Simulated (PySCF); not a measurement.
**C$_{9}$H$_{19}$AlN$_{2}$: NMR shielding calculation**

- system: C$_{9}$H$_{19}$AlN$_{2}$ (AlMe2(nacnacMe))
- method: GIAO PBE0/pcSseg-1 Al:pcSseg-2 NMR shielding, non-relativistic, gas phase (PySCF 2.14.0)

The geometry comes from this level: PBE0-D3(BJ)/def2-SVP. It belongs to a series of runs on one base structure; here: chelate: acac to nacnacMe. Figures and captions count atoms from 1; the log counts them from 0 in places.

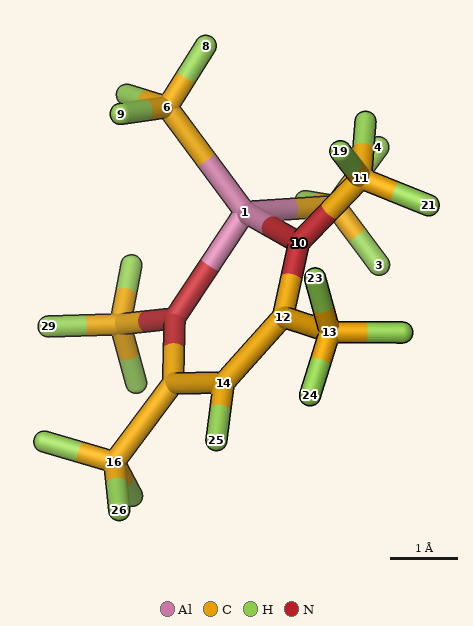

Figure 1. The structure (stick view, seen at a tilt; atoms are numbered from 1 in the order of the input). Sticks mark near contacts. Bond lengths as drawn: Al–C 1.98 Å, Al–N 1.93 Å, C–C 1.41 to 1.50 Å, C–H 1.09 to 1.10 Å and C–N 1.33 to 1.45 Å.

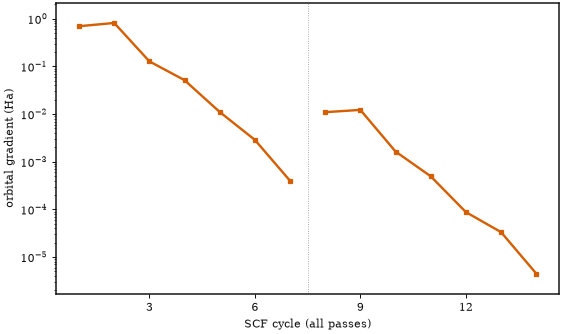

Figure 2. Convergence of the self-consistent field: orbital gradient against the SCF cycle. The dotted line marks the change from a coarse to the final integration grid. The first 7 cycles use a coarse grid, the final grid takes over at cycle 8, and the field converges after 14 cycles in all.

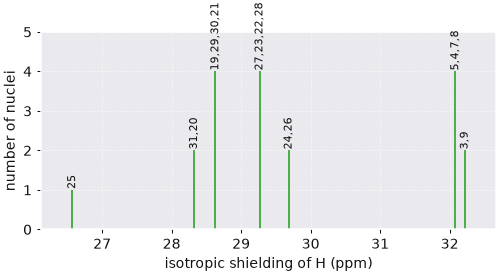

Figure 3. Isotropic shieldings of the hydrogen nuclei in this fixed geometry, labelled by atom number; shielding grows to the right, so chemical shift grows to the left. The least shielded is H25 (26.6 ppm), the most shielded H9 (32.2 ppm).

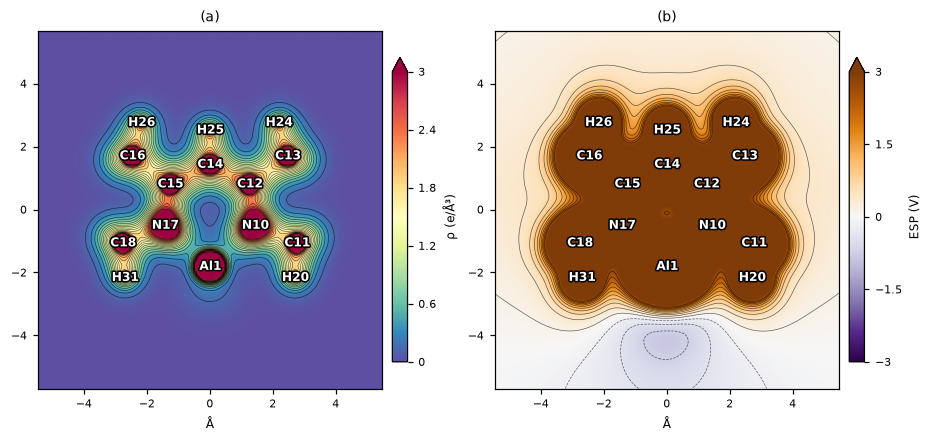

Figure 4. (a) total electron density; (b) electrostatic potential on the plane of atoms Al1, N10 and C11. The section cuts through Al, N, C and H sites. C–N (1.33 Å): ρ is about 2.5 e/Å³ halfway. Al–N (1.93 Å): ρ at the midpoint is about 0.67 e/Å³. C–N (1.45 Å): ρ is about 1.9 e/Å³ halfway.

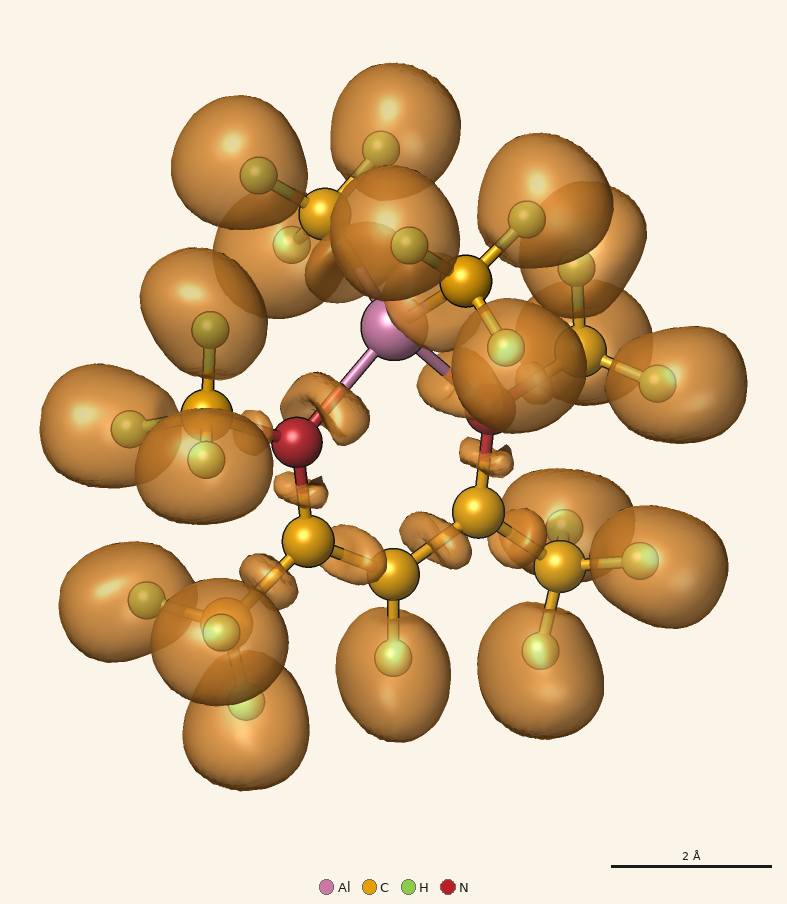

Figure 5. Isosurface of the electron localisation function at 0.85 (orange), seen at a tilt. Only the valence region is drawn (cores and ρ < 0.01 e/Å³ removed). Values along some short contacts: C–C (1.41 Å): the ELF peaks at about 0.95 between the atoms, as expected for localised, shared-pair bonding.

The input and output of the run follow.

Input file:
```
{"job": {"kind": "nmr", "xc": "PBE0", "basis": {"default": "pcSseg-1", "Al": "pcSseg-2"}}, "charge": 0, "multiplicity": 1}
Al     0.998597     0.015898     0.804802
C      0.778016     0.031457     2.769909
H     -0.281234     0.093559     3.073479
H      1.298429     0.887696     3.234619
H      1.197237    -0.871947     3.247127
C      2.854831     0.032520     0.124705
H      3.422318    -0.861424     0.438995
H      3.425984     0.899527     0.501958
H      2.899379     0.071520    -0.977268
N     -0.033507     1.428281    -0.003650
C      0.378407     2.770823     0.346075
C     -1.056506     1.242233    -0.827730
C     -1.771199     2.439226    -1.388381
C     -1.521211    -0.026698    -1.216304
C     -1.018585    -1.279570    -0.821938
C     -1.692710    -2.499637    -1.383211
N      0.005851    -1.431449     0.007009
C      0.458592    -2.759965     0.360606
H      0.700138     3.357442    -0.531879
H      1.235231     2.721782     1.034343
H     -0.417415     3.338533     0.858629
H     -2.191670     3.059274    -0.580722
H     -1.078207     3.082322    -1.953550
H     -2.587789     2.139395    -2.055198
H     -2.367250    -0.040804    -1.901795
H     -2.514856    -2.226880    -2.054712
H     -2.097023    -3.131592    -0.576637
H     -0.976226    -3.120848    -1.943604
H      0.820554    -3.329770    -0.512857
H     -0.327127    -3.358594     0.852769
H      1.297534    -2.683049     1.067901
```

The first line tells a small driver script what to run in PySCF; the rest is the geometry in Å.

Run as:
```bash
OMP_NUM_THREADS=2 python <driver script> task.json out
```

What the program printed:
```
coarse grid: 25304 points
cycle   1  E = -705.5048459670  dE =  1.188e+00  |g| = 7.003e-01  |ddm| = 4.912e+00
cycle   2  E = -705.4631338694  dE =  4.171e-02  |g| = 8.191e-01  |ddm| = 1.400e+00
cycle   3  E = -705.6301624166  dE = -1.670e-01  |g| = 1.281e-01  |ddm| = 8.117e-01
cycle   4  E = -705.6332334265  dE = -3.071e-03  |g| = 5.160e-02  |ddm| = 1.397e-01
cycle   5  E = -705.6338259290  dE = -5.925e-04  |g| = 1.110e-02  |ddm| = 5.257e-02
cycle   6  E = -705.6338539837  dE = -2.805e-05  |g| = 2.884e-03  |ddm| = 1.124e-02
cycle   7  E = -705.6338559245  dE = -1.941e-06  |g| = 3.992e-04  |ddm| = 2.652e-03
final grid: 236816 points
cycle   8  E = -705.6991321935  dE = -8.063e-05  |g| = 1.100e-02  |ddm| = 5.476e-02
cycle   9  E = -705.6991253795  dE =  6.814e-06  |g| = 1.228e-02  |ddm| = 2.086e-02
cycle  10  E = -705.6991631450  dE = -3.777e-05  |g| = 1.643e-03  |ddm| = 1.137e-02
cycle  11  E = -705.6991637209  dE = -5.759e-07  |g| = 4.963e-04  |ddm| = 1.807e-03
cycle  12  E = -705.6991637738  dE = -5.290e-08  |g| = 8.807e-05  |ddm| = 4.381e-04
cycle  13  E = -705.6991637754  dE = -1.608e-09  |g| = 3.345e-05  |ddm| = 9.433e-05
cycle  14  E = -705.6991637757  dE = -2.658e-10  |g| = 4.530e-06  |ddm| = 3.046e-05
converged SCF energy = -705.6991637757

GIAO shielding tensors (ppm)
atom      isotropic    diamagn.    paramagn.     s11        s22        s33       span
  0 Al     417.323     803.191    -385.868    358.890    388.688    504.390    145.500
  1 C      197.741     254.448     -56.707    191.622    198.895    202.705     11.083
  2 H       32.217      33.960      -1.743     28.392     29.644     38.615     10.223
  3 H       32.074      31.795       0.280     27.890     29.711     38.623     10.733
  4 H       32.070      31.928       0.142     27.782     29.825     38.604     10.822
  5 C      197.615     254.428     -56.813    191.779    198.847    202.221     10.442
  6 H       32.090      31.935       0.155     27.841     29.832     38.598     10.757
  7 H       32.093      31.838       0.255     27.897     29.716     38.665     10.768
  8 H       32.218      34.030      -1.812     28.397     29.685     38.573     10.176
  9 N       87.124     337.250    -250.125    -71.368     98.709    234.032    305.400
 10 C      149.779     245.647     -95.868    131.937    142.322    175.079     43.141
 11 C       11.040     254.446    -243.406    -76.036    -23.561    132.718    208.754
 12 C      161.500     249.827     -88.327    149.177    154.351    180.972     31.796
 13 C       84.989     260.450    -175.462     -1.072    116.963    139.074    140.146
 14 C       10.938     254.469    -243.531    -76.162    -23.723    132.700    208.863
 15 C      161.468     249.840     -88.372    149.110    154.354    180.940     31.830
 16 N       87.093     337.304    -250.212    -71.310     98.654    233.934    305.244
 17 C      149.750     245.650     -95.899    131.938    142.318    174.996     43.058
 18 H       28.625      30.368      -1.743     24.765     26.557     34.554      9.789
 19 H       28.331      31.843      -3.512     23.527     29.592     31.873      8.346
 20 H       28.632      30.353      -1.721     24.777     26.553     34.567      9.790
 21 H       29.266      29.359      -0.094     25.011     28.346     34.441      9.430
 22 H       29.262      29.395      -0.133     24.984     28.389     34.413      9.429
 23 H       29.682      29.725      -0.042     24.934     29.504     34.610      9.676
 24 H       26.569      36.855     -10.285     22.285     25.841     31.582      9.298
 25 H       29.684      29.731      -0.046     24.934     29.511     34.607      9.672
 26 H       29.256      29.372      -0.116     24.988     28.350     34.430      9.443
 27 H       29.274      29.397      -0.124     25.009     28.396     34.415      9.406
 28 H       28.629      30.387      -1.757     24.829     26.478     34.581      9.753
 29 H       28.631      30.384      -1.753     24.700     26.651     34.543      9.843
 30 H       28.316      31.840      -3.524     23.550     29.544     31.854      8.304
```

Results in brief:

- outcome: converged
- total energy: −705.699164 hartree
- HOMO: −5.56 eV
- LUMO: −0.95 eV
- dipole moment: 3.30 D
- isotropic shielding, Al: 417.3 ppm
- isotropic shielding, C: 10.9 to 197.7 ppm
- isotropic shielding, H: 26.6 to 32.2 ppm
- isotropic shielding, N: 87.1 ppm
- hardware: 2 CPU threads, shared host
- wall time: 55 s (CPU time 2.2 min)
- peak memory: 2.5 GiB

Hardware used: 2 threads of AMD EPYC 9R45. The machine was shared with other jobs.
